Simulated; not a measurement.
**Run report: BN2H6, geometry relaxation**

- system: BN2H6, multiplicity 2
- method: UHF/def2-SVP

The input holds or restrains some coordinates. It belongs to a series of runs on one base structure; here: pulled along the bonds that form and break, towards end A.

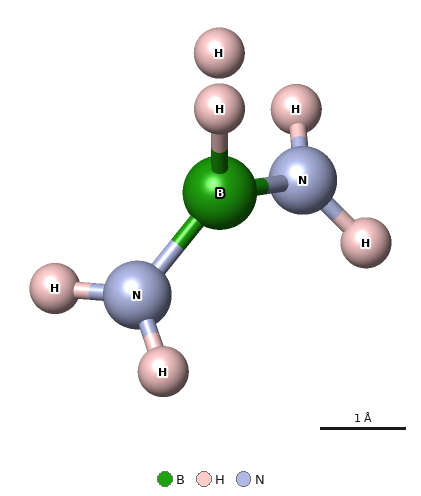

*The starting structure (ball-and-stick view, seen at a tilt).*

Bond lengths as drawn: B–H 1.44 Å, B–N 1.55 Å and H–N 1.06 Å.

### The input
```yaml
crystal:
  periodic: [false, false, false]
  atoms:
    - { symbol: B, position_ang: [0.0, 0.0, 0.0] }
    - { symbol: H, position_ang: [0.0, 0.0, 1.44] }
    - { symbol: "N", position_ang: [1.3423, 0.0, -0.775] }
    - { symbol: H, position_ang: [1.8089, -0.9179, -1.0268] }
    - { symbol: H, position_ang: [1.7937, 0.9179, -1.0532] }
    - { symbol: "N", position_ang: [-1.3423, 0.0, -0.775] }
    - { symbol: H, position_ang: [-2.0112, -0.8164, -0.6764] }
    - { symbol: H, position_ang: [-1.5914, 0.8164, -1.4036] }
    - { symbol: H, position_ang: [0.0, 0.0, 2.4] }
magnetization:
  spin_polarized: true
  initial_magnetization: 1
basis:
  gaussian: { orbitals: def2-SVP }
hamiltonian:
  xc: hf
relax:
  f_tol: 0.15
  max_steps: 25
  restrain:
    - { distance: [1, 8], at: 1.86, k: 30.0 }
    - { distance: [0, 1], at: 1.19, k: 30.0 }
```

Command:
```bash
dft run input.yaml --threads 1 --pin off --max-ram 2048MiB --backend cpu --events-out ev --progress --plain --runs-dir out
```

### Log
```
The last accepted step is kept in [file] (removed where the run ends without a failure and the disk answers)
Engine: dft, aarch64-unknown-linux-gnu
Functional definition: HF
  exchange = exact_x
  correlation = 0
818 factors; integrals over basis functions are off by at most 4.2e-4 eV
mean field evaluation 1: about -3720.0818 eV, gradient 2.7e1 eV
mean field evaluation 2: about -3720.0823 eV, gradient 2.7e1 eV
mean field evaluation 4: about -3723.7334 eV, gradient 2.9e0 eV
mean field evaluation 8: about -3723.8721 eV, gradient 1.1e-1 eV
mean field -3723.87259705 eV, -136.8497938100 hartree, gradient 1.5e-5 eV, S^2 0.779668; 0 other end points of the search recorded, 0 dependent functions left out
the calculation of the forces begins
reference -3723.87259705 eV, -136.8497938100 hartree; 13, 12 occupied and 59, 60 virtual orbitals, 818 factors
relax step   1: F+E_penalty+E_count = -3723.87259705 eV  Δ(F+E_penalty+E_count) = +0.000e0 eV  max|allowed force component| = 3.736e0 eV/Å  E_restraint = 13.08750000 eV  max|allowed force component, restraints' pulls added| = 3.520e1 eV/Å  Δτ_max = 0.0000 Å  (43 SCF iters, accepted)
  distance H 1 - H 8 = 0.9600 Å
  distance B 0 - H 1 = 1.4400 Å
these checks for a lower state are left out or cut short: starts, cluster_reference, orbital_swaps, neighbouring_geometries, increment
819 factors; integrals over basis functions are off by at most 1.8e-3 eV
mean field evaluation 16: about -3724.6683 eV, gradient 2.2e-2 eV
mean field -3724.66826405 eV, -136.8790340328 hartree, gradient 2.2e-5 eV, S^2 0.759529; 0 other end points of the search recorded, 0 dependent functions left out
[... from here on the field's lines of each further geometry are left out, up to the last ...]
relax step   2: F+E_penalty+E_count = -3724.66826405 eV  Δ(F+E_penalty+E_count) = -7.957e-1 eV  max|allowed force component| = 1.921e0 eV/Å  E_restraint = 4.12435247 eV  max|allowed force component, restraints' pulls added| = 1.964e1 eV/Å  Δτ_max = 0.1950 Å  (33 SCF iters, accepted)
relax step   3: F+E_penalty+E_count = -3725.16703831 eV  Δ(F+E_penalty+E_count) = -4.988e-1 eV  max|allowed force component| = 3.024e0 eV/Å  E_restraint = 0.34979074 eV  max|allowed force component, restraints' pulls added| = 4.801e0 eV/Å  Δτ_max = 0.1949 Å  (33 SCF iters, accepted)
relax step   4: F+E_penalty+E_count = -3725.76547360 eV  Δ(F+E_penalty+E_count) = -5.984e-1 eV  max|allowed force component| = 1.209e0 eV/Å  E_restraint = 0.00234367 eV  max|allowed force component, restraints' pulls added| = 1.209e0 eV/Å  Δτ_max = 0.1982 Å  (32 SCF iters, accepted)
relax step   5: F+E_penalty+E_count = -3726.16836862 eV  Δ(F+E_penalty+E_count) = -4.029e-1 eV  max|allowed force component| = 1.031e0 eV/Å  E_restraint = 0.00995371 eV  max|allowed force component, restraints' pulls added| = 1.031e0 eV/Å  Δτ_max = 0.2000 Å  (33 SCF iters, accepted)
relax step   6: F+E_penalty+E_count = -3726.40381496 eV  Δ(F+E_penalty+E_count) = -2.354e-1 eV  max|allowed force component| = 1.406e0 eV/Å  E_restraint = 0.00983148 eV  max|allowed force component, restraints' pulls added| = 1.406e0 eV/Å  Δτ_max = 0.1950 Å  (32 SCF iters, accepted)
relax step   7: F+E_penalty+E_count = -3726.64710356 eV  Δ(F+E_penalty+E_count) = -2.433e-1 eV  max|allowed force component| = 1.150e0 eV/Å  E_restraint = 0.01499486 eV  max|allowed force component, restraints' pulls added| = 1.150e0 eV/Å  Δτ_max = 0.2000 Å  (32 SCF iters, accepted)
relax step   8: F+E_penalty+E_count = -3726.85394433 eV  Δ(F+E_penalty+E_count) = -2.068e-1 eV  max|allowed force component| = 1.202e0 eV/Å  E_restraint = 0.01652412 eV  max|allowed force component, restraints' pulls added| = 1.202e0 eV/Å  Δτ_max = 0.2000 Å  (31 SCF iters, accepted)
relax step   9: F+E_penalty+E_count = -3727.04225171 eV  Δ(F+E_penalty+E_count) = -1.883e-1 eV  max|allowed force component| = 8.972e-1 eV/Å  E_restraint = 0.00944735 eV  max|allowed force component, restraints' pulls added| = 8.972e-1 eV/Å  Δτ_max = 0.2000 Å  (29 SCF iters, accepted)
relax step  10: F+E_penalty+E_count = -3727.16602470 eV  Δ(F+E_penalty+E_count) = -1.238e-1 eV  max|allowed force component| = 3.815e-1 eV/Å  E_restraint = 0.00399525 eV  max|allowed force component, restraints' pulls added| = 3.702e-1 eV/Å  Δτ_max = 0.2000 Å  (30 SCF iters, accepted)
relax step  11: F+E_penalty+E_count = -3727.20673896 eV  Δ(F+E_penalty+E_count) = -4.071e-2 eV  max|allowed force component| = 3.709e-1 eV/Å  E_restraint = 0.00258129 eV  max|allowed force component, restraints' pulls added| = 2.353e-1 eV/Å  Δτ_max = 0.1782 Å  (30 SCF iters, accepted)
relax step  12: F+E_penalty+E_count = -3727.21875657 eV  Δ(F+E_penalty+E_count) = -1.202e-2 eV  max|allowed force component| = 3.484e-1 eV/Å  E_restraint = 0.00815932 eV  max|allowed force component, restraints' pulls added| = 5.773e-1 eV/Å  Δτ_max = 0.1990 Å  (30 SCF iters, accepted)
the calculation of the forces begins
reference -3727.21982762 eV, -136.9728022646 hartree; 13, 12 occupied and 59, 60 virtual orbitals, 818 factors
relax step  13: F+E_penalty+E_count = -3727.21982762 eV  Δ(F+E_penalty+E_count) = -1.071e-3 eV  max|allowed force component| = 3.503e-1 eV/Å  E_restraint = 0.00291171 eV  max|allowed force component, restraints' pulls added| = 5.666e-2 eV/Å  Δτ_max = 0.0664 Å  (25 SCF iters, accepted)
  distance H 1 - H 8 = 1.8714 Å
  distance B 0 - H 1 = 1.1981 Å
818 factors; integrals over basis functions are off by at most 1.1e-3 eV
mean field evaluation 96: about -3727.2198 eV, gradient 1.8e-5 eV
```

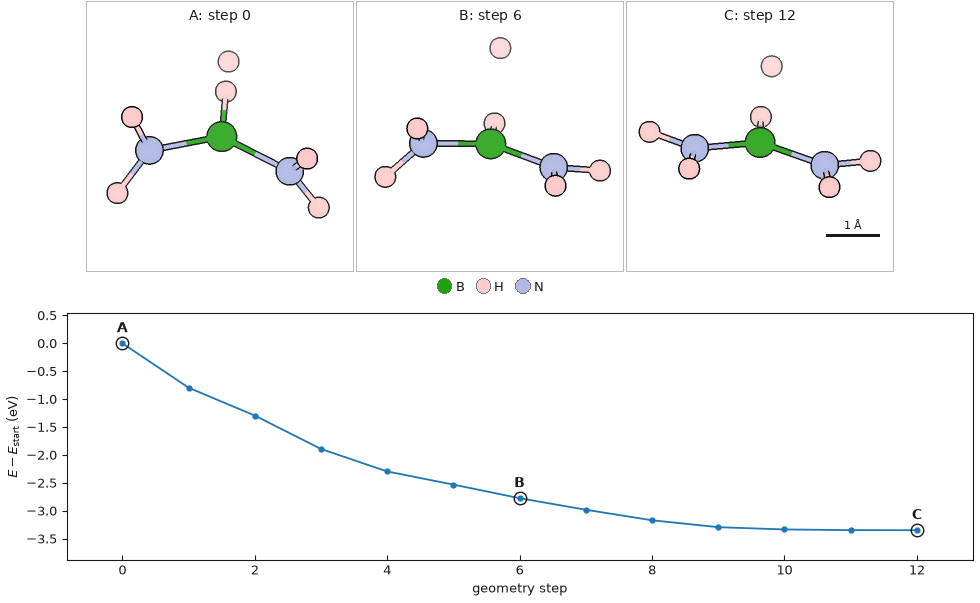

*Frames of the restrained relaxation (ball-and-stick view, seen at a tilt) above the curves, on which the letters mark them (the first geometry is step 0 here and step 1 in the log).*

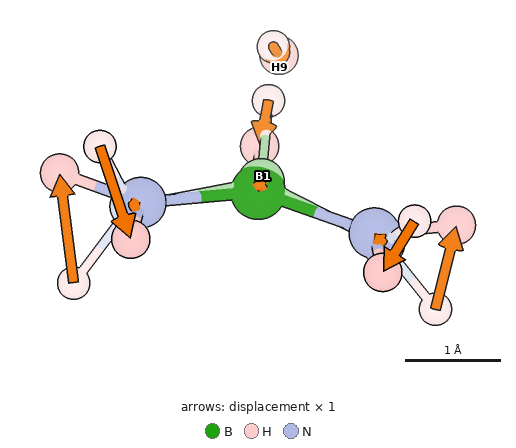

*Start (faint) and end (solid) with the displacements as orange arrows, at true length (ball-and-stick view, seen at a tilt). The two geometries are laid on each other by the best rigid fit.*

The atom that moves furthest after the best rigid fit is H4 (1.17 Å). Largest moves by element: H 1.17 Å, N 0.16 Å, B 0.14 Å. Among the contacts that change: B1–H2 1.440 → 1.198 Å, B1–N3 1.550 → 1.412 Å, N3–H4 1.060 → 0.997 Å. Among the angles that change: H4–N3–H5 120.0° → 113.8°, B1–N3–H5 120.0° → 124.1°, N3–B1–N6 120.0° → 122.9°. After 12 geometry steps the energy has fallen by 3.347 eV. Largest force component: 3.7 eV/Å at the start, 0.35 eV/Å at the end. (Atoms are counted from 1 in the order of the input.)

```
mean field -3727.21982762 eV, -136.9728022646 hartree, gradient 2.4e-5 eV, S^2 0.750946; 1 other end points of the search recorded, 0 dependent functions left out
the calculation of the forces begins
reference -3727.21982762 eV, -136.9728022646 hartree; 13, 12 occupied and 59, 60 virtual orbitals, 818 factors
Total energy: -3727.21982762 eV, -136.9728022646 hartree
Atom 0 at     0.018214    -0.051168    -0.127668 Å, force    -0.023171     0.075495    -0.291574 eV/Å
Atom 1 at     0.031745    -0.332238     1.036873 Å, force     0.030773    -0.021397    -0.084218 eV/Å
Atom 2 at     1.248168     0.068150    -0.811164 Å, force     0.001031    -0.007474     0.025517 eV/Å
Atom 3 at     2.122594    -0.075379    -0.354635 Å, force     0.002179     0.004074    -0.019188 eV/Å
Atom 4 at     1.331459     0.302612    -1.778158 Å, force     0.013268    -0.003589     0.006147 eV/Å
Atom 5 at    -1.231311     0.151175    -0.754720 Å, force     0.003735    -0.012221     0.030728 eV/Å
Atom 6 at    -2.091368     0.062132    -0.258774 Å, force    -0.003632     0.003926    -0.012585 eV/Å
Atom 7 at    -1.345300     0.389279    -1.717478 Å, force    -0.004211     0.001174    -0.005109 eV/Å
Atom 8 at    -0.084203    -0.514564     2.895724 Å, force    -0.019972    -0.039988     0.350282 eV/Å
Dipole moment:    -0.001671     0.071029    -0.307384 e Å
```

### Trajectory as extended XYZ (Å, eV, eV/Å), 13 frames, from step=1 to step=13
```
9
Properties=species:S:1:pos:R:3:forces:R:3 step=1 energy=-3723.87260
B     0.0000    0.0000    0.0000   -0.4238  -0.5935  -3.7357
H     0.0000    0.0000    1.4400   -0.0679  -0.3554  -0.7040
N     1.3423    0.0000   -0.7750   -0.6237   0.7508   0.6726
H     1.8089   -0.9179   -1.0268   -0.9827   2.5048   0.5254
H     1.7937    0.9179   -1.0532   -0.7157  -2.5610   0.5331
N    -1.3423    0.0000   -0.7750    1.1259   0.0925   1.0413
H    -2.0112   -0.8164   -0.6764    1.1854   2.5090  -0.0710
H    -1.5914    0.8164   -1.4036    0.4903  -2.4524   1.0932
H     0.0000    0.0000    2.4000    0.0120   0.1052   0.6451
9
Properties=species:S:1:pos:R:3:forces:R:3 step=2 energy=-3724.66826
B    -0.0025   -0.0079   -0.0311   -0.2893  -0.0462  -1.7241
H    -0.0011   -0.0053    1.2451   -0.1070  -0.4664  -1.5427
N     1.3347    0.0060   -0.7678   -0.6194   0.3743   0.3762
H     1.7986   -0.8925   -1.0213   -0.7556   1.9060   0.3306
H     1.7879    0.8959   -1.0483   -0.4754  -1.7770   0.3631
N    -1.3323    0.0017   -0.7655    0.9690  -0.0061   0.6521
H    -2.0005   -0.7911   -0.6741    0.8081   1.9126   0.0794
H    -1.5850    0.7917   -1.3950    0.4646  -1.9209   0.6465
H     0.0002    0.0015    2.5879    0.0050   0.0236   0.8190
9
Properties=species:S:1:pos:R:3:forces:R:3 step=3 energy=-3725.16704
B    -0.0051    0.0014   -0.0706   -0.2037  -0.2661  -3.0236
H    -0.0062   -0.0271    1.0663   -0.1103  -0.5671   1.7635
N     1.3205    0.0126   -0.7674   -0.5321   0.4336   0.0725
H     1.7835   -0.8608   -1.0179   -0.4358   1.0041   0.1358
H     1.7823    0.8701   -1.0434   -0.0887  -0.7784   0.0755
N    -1.3145    0.0008   -0.7617    0.7371   0.1791   0.1827
H    -1.9888   -0.7565   -0.6640    0.3135   1.1416   0.3289
H    -1.5725    0.7554   -1.3940    0.3160  -1.1580  -0.0375
H     0.0009    0.0040    2.7827    0.0040   0.0113   0.5021
9
Properties=species:S:1:pos:R:3:forces:R:3 step=4 energy=-3725.76547
B    -0.0071   -0.0237   -0.1181   -0.4249  -0.2181  -0.6659
H    -0.0178   -0.1400    1.0758   -0.1627  -0.6116   0.0425
N     1.2967    0.0468   -0.8006   -0.5948   0.5746  -0.0286
H     1.7691   -0.7987   -1.0518   -0.0176   0.1543   0.0167
H     1.7733    0.8898   -1.0392    0.1082  -0.0823  -0.0353
N    -1.2905    0.0048   -0.7875    0.4441   0.0050   0.1753
H    -2.0427   -0.6393   -0.5459    0.4367   1.2089   0.1686
H    -1.4848    0.6550   -1.5406    0.2049  -1.0532  -0.0045
H     0.0038    0.0053    2.9380    0.0060   0.0224   0.3312
9
Properties=species:S:1:pos:R:3:forces:R:3 step=5 energy=-3726.16837
B    -0.0010   -0.0494   -0.0894   -0.3830  -0.2092  -0.7540
H    -0.0451   -0.2821    1.0908   -0.0654  -0.5105  -0.1699
N     1.2968    0.0805   -0.7682   -0.2073   0.6501   0.2150
H     1.7656   -0.7492   -1.0679    0.0647   0.0388   0.0640
H     1.6967    0.9272   -1.1243   -0.1945  -0.2206  -0.0708
N    -1.2524    0.0223   -0.7708    0.0685   0.1694  -0.0880
H    -2.0760   -0.4825   -0.4456    0.6058   1.0308  -0.0804
H    -1.3658    0.5334   -1.6458    0.1054  -0.9881   0.5551
H    -0.0187   -0.0003    2.9512    0.0060   0.0394   0.3290
9
Properties=species:S:1:pos:R:3:forces:R:3 step=6 energy=-3726.40382
B    -0.0015   -0.0932   -0.0847    0.2357   0.0937  -0.1954
H    -0.0681   -0.3845    1.0780    0.0083  -0.5186  -0.1152
N     1.2944    0.1084   -0.7247    0.4813   0.9327  -0.2583
H     1.7897   -0.7042   -1.0352    0.1339   0.0874   0.1621
H     1.5983    0.9564   -1.2015   -0.5958  -0.9005   0.2399
N    -1.2156    0.0371   -0.7555   -1.3841   0.2150  -0.9858
H    -2.0993   -0.3111   -0.3555    1.1768   0.8822  -0.5869
H    -1.2732    0.4142   -1.7167   -0.0644  -0.8433   1.4058
H    -0.0248   -0.0231    2.9258    0.0084   0.0513   0.3338
9
Properties=species:S:1:pos:R:3:forces:R:3 step=7 energy=-3726.64710
B    -0.0004   -0.1075   -0.0907    0.2155   0.0269  -0.3098
H    -0.0615   -0.4689    1.0521    0.0504  -0.4585  -0.1575
N     1.2885    0.1350   -0.7125    0.4136   0.4558  -0.4353
H     1.8945   -0.6597   -0.8708   -0.0978   0.6412   0.3254
H     1.4844    0.9236   -1.3313   -0.4333  -1.0734   0.3220
N    -1.2173    0.0625   -0.7573   -1.0820   0.2661  -0.6117
H    -2.1141   -0.1802   -0.3244    1.0669   0.5193  -0.6215
H    -1.2620    0.3676   -1.7344   -0.1420  -0.4330   1.1504
H    -0.0122   -0.0724    2.8993    0.0088   0.0556   0.3382
9
Properties=species:S:1:pos:R:3:forces:R:3 step=8 energy=-3726.85394
B     0.0039   -0.1476   -0.1129    0.2144   0.2324  -0.1095
H    -0.0424   -0.5662    1.0115    0.1008  -0.4904  -0.2172
N     1.2789    0.1423   -0.7156    0.6213  -0.2863  -0.4603
H     2.0008   -0.5873   -0.7176   -0.6594   1.2016   0.2071
H     1.4066    0.8610   -1.4274   -0.1962  -1.0191   0.3915
N    -1.2250    0.1016   -0.7401   -0.6786   0.1448  -0.4159
H    -2.1128   -0.1046   -0.2912    0.7616   0.3047  -0.4891
H    -1.2813    0.3764   -1.7148   -0.1661  -0.1590   0.7493
H    -0.0287   -0.0757    2.8382    0.0023   0.0713   0.3440
9
Properties=species:S:1:pos:R:3:forces:R:3 step=9 energy=-3727.04225
B     0.0001   -0.1636   -0.1197   -0.0136   0.0353  -0.1223
H    -0.0262   -0.6573    0.9750    0.0546  -0.3318  -0.2341
N     1.2592    0.1406   -0.7101    0.6242  -0.3390  -0.2530
H     2.0547   -0.4783   -0.5588   -0.6424   0.8972   0.0193
H     1.3630    0.7586   -1.5026   -0.0580  -0.5913   0.2632
N    -1.2348    0.1165   -0.7376   -0.2183   0.1481  -0.1663
H    -2.1163   -0.0622   -0.2879    0.3706   0.1231  -0.2514
H    -1.3015    0.4217   -1.6937   -0.1220  -0.0313   0.3778
H     0.0018   -0.0759    2.7653    0.0048   0.0897   0.3668
9
Properties=species:S:1:pos:R:3:forces:R:3 step=10 energy=-3727.16602
B     0.0131   -0.1716   -0.1274   -0.0456   0.1181  -0.2734
H     0.0098   -0.6774    0.9582    0.0594  -0.2301  -0.1415
N     1.2532    0.1231   -0.7441    0.2654  -0.2207  -0.0463
H     2.1022   -0.3236   -0.4413   -0.3044   0.3702  -0.0791
H     1.3354    0.6012   -1.6224    0.0135  -0.2149   0.1608
N    -1.2306    0.1323   -0.7230   -0.0038   0.0419  -0.0446
H    -2.1009   -0.0352   -0.2628    0.0835   0.0153  -0.0621
H    -1.3227    0.4797   -1.6563   -0.0540   0.0347   0.1048
H    -0.0595   -0.1286    2.7492   -0.0140   0.0854   0.3815
9
Properties=species:S:1:pos:R:3:forces:R:3 step=11 energy=-3727.20674
B     0.0119   -0.1404   -0.1430    0.0354   0.1220  -0.2130
H     0.0141   -0.5649    0.9731    0.0388  -0.1723  -0.0183
N     1.2465    0.0812   -0.7854    0.0892  -0.0722   0.0311
H     2.1117   -0.1693   -0.3590    0.0291   0.0424  -0.0169
H     1.3403    0.4453   -1.7086    0.0286   0.0108  -0.0758
N    -1.2303    0.1394   -0.7433   -0.1727  -0.0326   0.0753
H    -2.0877   -0.0051   -0.2550   -0.0080   0.0122  -0.0635
H    -1.3448    0.4871   -1.6699   -0.0260   0.0521  -0.0898
H    -0.0616   -0.2734    2.8212   -0.0144   0.0374   0.3709
9
Properties=species:S:1:pos:R:3:forces:R:3 step=12 energy=-3727.21876
B     0.0186   -0.0759   -0.1305   -0.1214  -0.0185   0.0846
H     0.0517   -0.3955    1.0330   -0.0372   0.0010  -0.2932
N     1.2439    0.0677   -0.8118    0.0780   0.0299  -0.1031
H     2.1220   -0.0946   -0.3679   -0.0323   0.0158  -0.0225
H     1.3190    0.3394   -1.7702    0.0391  -0.0166   0.0183
N    -1.2343    0.1448   -0.7473    0.1825   0.0296  -0.1077
H    -2.1050    0.0417   -0.2755   -0.0032  -0.0076   0.0570
H    -1.3223    0.4246   -1.7023   -0.0817  -0.0136   0.0182
H    -0.0936   -0.4522    2.9024   -0.0239  -0.0200   0.3484
9
Properties=species:S:1:pos:R:3:forces:R:3 step=13 energy=-3727.21983
B     0.0182   -0.0512   -0.1277   -0.0232   0.0755  -0.2916
H     0.0317   -0.3322    1.0369    0.0308  -0.0214  -0.0842
N     1.2482    0.0682   -0.8112    0.0010  -0.0075   0.0255
H     2.1226   -0.0754   -0.3546    0.0022   0.0041  -0.0192
H     1.3315    0.3026   -1.7782    0.0133  -0.0036   0.0061
N    -1.2313    0.1512   -0.7547    0.0037  -0.0122   0.0307
H    -2.0914    0.0621   -0.2588   -0.0036   0.0039  -0.0126
H    -1.3453    0.3893   -1.7175   -0.0042   0.0012  -0.0051
H    -0.0842   -0.5146    2.8957   -0.0200  -0.0400   0.3503
```

### Results in brief

```csv
quantity,value
outcome,converged under the restraints of the input
total energy,−3727.2198 eV
mean-field energy,−3727.2198 eV
⟨S²⟩,0.751
"largest force (length of the vector) at the end, held atoms and coordinates included",0.353 eV/Å
hardware,"1 thread of Arm Neoverse V1, 24 GiB of memory available, shared host"
wall time,15 s
peak memory,0.14 GiB
```
